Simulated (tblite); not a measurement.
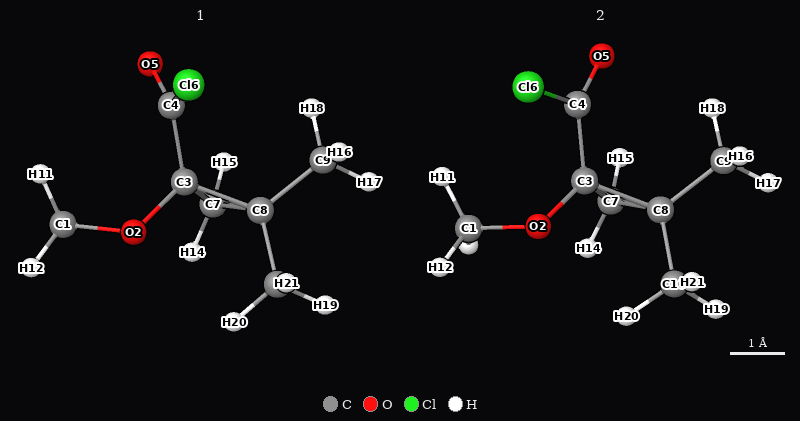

Two geometries of C7H11ClO2, drawn at one scale. One is the start of a relaxation, the other its converged end. The picture is a ball-and-stick view, seen at a tilt.

Theory: GFN2-xTB geometry optimisation, gas phase in tblite 0.8.0. 

Which geometry has the lower energy?

Answer. Structure 2 is the relaxed one. The largest move after the best rigid fit is that of the Cl atom, 1.16 Å. Largest moves by element: Cl 1.16 Å, O 1.00 Å, H 0.35 Å, C 0.15 Å. Among the contacts that change: C–O 1.468 → 1.387 Å, C–O 1.239 → 1.193 Å, C–Cl 1.731 → 1.767 Å, C–C 1.497 → 1.471 Å. Bond angles that change, for instance: C–C–O 119.7° → 127.6°, O–C–Cl 126.7° → 119.7°, C–C–C 121.6° → 116.3°. Groups turn about C–C by about 50°. Over 107 geometry steps the energy falls by 46.3 kJ/mol. Cost: 1.6 s on 1 thread of Arm Neoverse N1 (shared host).
